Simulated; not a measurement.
# GaGeH₄NO: what the fields show

The calculation's input:

```
crystal:
  periodic: [false, false, false]
  atoms:
    - {symbol: Ga, position_ang: [-0.418159, -0.377703, -1.187806]}
    - {symbol: Ge, position_ang: [1.788090, 0.965743, -2.470797]}
    - {symbol: "N", position_ang: [0.207915, -0.160450, -3.155810]}
    - {symbol: O, position_ang: [1.148733, 0.699837, -0.892651]}
    - {symbol: H, position_ang: [-0.428409, 0.335386, -3.784279]}
    - {symbol: H, position_ang: [0.475499, -1.017009, -3.646159]}
    - {symbol: H, position_ang: [-1.742969, 0.444144, -0.993730]}
    - {symbol: H, position_ang: [-0.194786, -1.871917, -0.756939]}
basis:
  gaussian:
    orbitals: def2-TZVPD
output: {forces: true, orbitals: {seedname: orbitals}}
hamiltonian:
  xc: {name: PBE0}
magnetization:
  spin_polarized: false
```

Launched as:

```sh
dft run input.yaml --threads 2 --pin off --max-ram 4350MiB --events-out events.jsonl --progress --plain --runs-dir runs
```

Geometry: PBE0-D3(BJ)/def2-SVP.

Theory: isolated molecule in a Gaussian basis; Kohn-Sham density functional theory, functional PBE0.

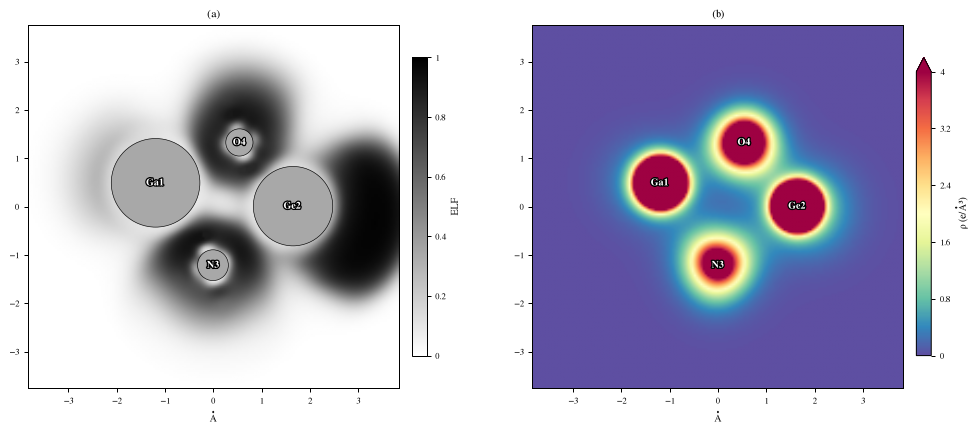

Figure 1. (a) electron localisation function; (b) electron density on the plane of atoms N3, Ga1 and O4. Grey discs cover the atomic cores in the ELF map.

> Interpret the plot.

- The plane passes through Ga, Ge, N and O nuclei.
- Ge–O (1.72 Å): the density is about 1.1 e/Å³ at the midpoint; the ELF peaks at about 0.85 in the valence shell of O, 0.6 Å from its nucleus, and is about 0.35 at the midpoint.
- Ga–O (1.92 Å): ρ is about 0.67 e/Å³ halfway; the ELF peaks at about 0.85 in the valence shell of O, 0.6 Å from its nucleus, and is about 0.25 at the midpoint.
- Ge–N (2.06 Å): the density is about 0.63 e/Å³ at the midpoint; the ELF peaks at about 0.90 in the valence shell of N, 0.6 Å from its nucleus, and is about 0.50 at the midpoint.
- Ga–N (2.08 Å): ρ is about 0.54 e/Å³ halfway; the ELF peaks at about 0.95 in the valence shell of N, 0.7 Å from its nucleus, and is about 0.35 at the midpoint.
- The ELF also peaks beside O4, away from the bonds: lone-pair regions.

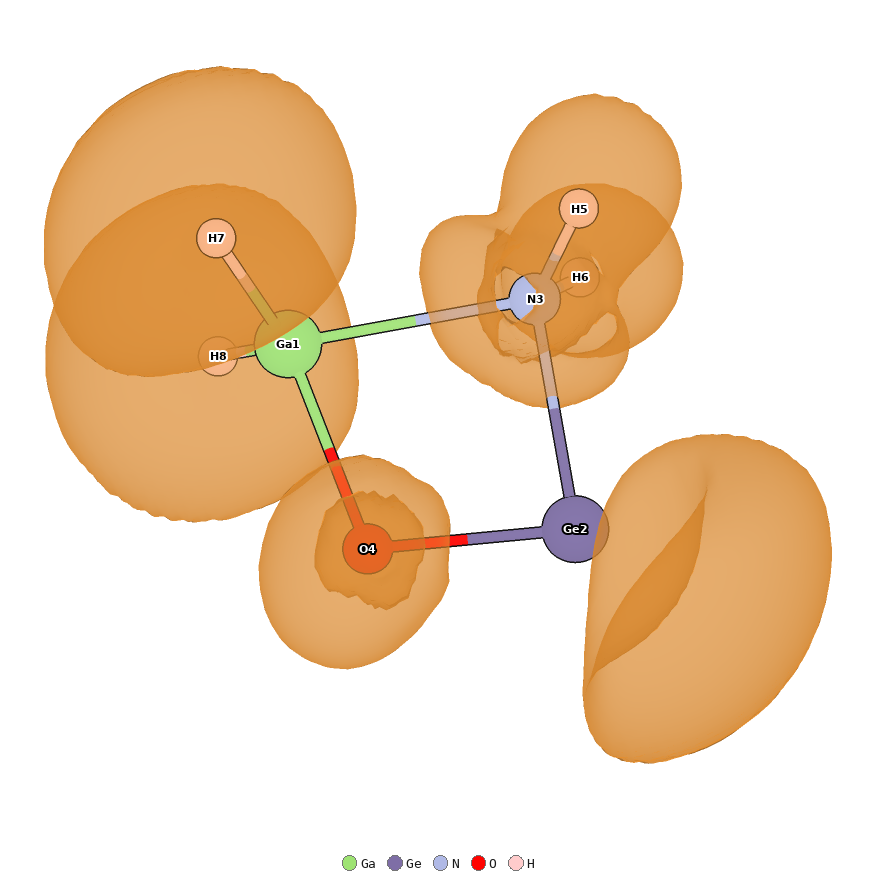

Figure 2. Isosurface of the ELF at 0.75 (orange), seen at a tilt. Core shells and regions of very low density are left out.

> Where are the electrons localised?

The surface consists of two regions around hydrogen nuclei, one lobe on Ge, pointing away from the bonds (lone pairs), one region wrapped around O (its valence shell) and one joined region spread over several atoms (H, N), in which their bonds and any lone pairs are merged.

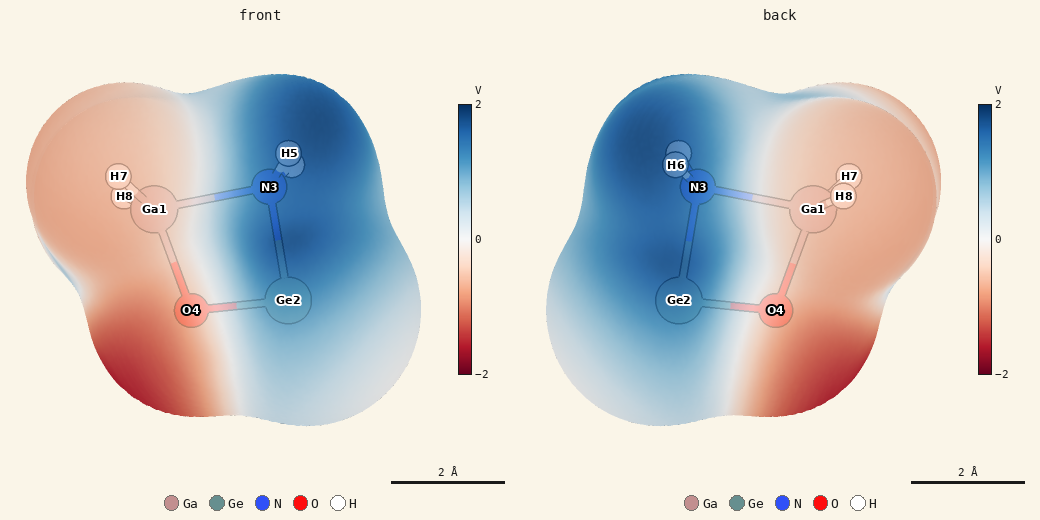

Figure 3. The electrostatic potential painted on the density surface at 0.001 e/bohr³, seen from the front and from behind; the colour scale runs from red (negative) to blue (positive).

> Which sites attract a positive test charge, and which a negative one?

A positive charge is drawn to the negative regions and a negative charge to the positive ones. The most negative region (about −1.6 V, or −37 kcal/mol for a unit charge) lies over O4, the most positive (about +1.8 V, or +42 kcal/mol for a unit charge) over H5 and H6. O4 is a likely acceptor of a hydrogen bond.

> How polar is the molecule by this calculation?

Its dipole moment is 4.10 D.

Timing: the run behind this (8 atoms in its input) needed 11 s on 2 threads of Intel Xeon Platinum 8259CL (Skylake/Cascade Lake). The host was shared, so the time is rough. The program was a development build.
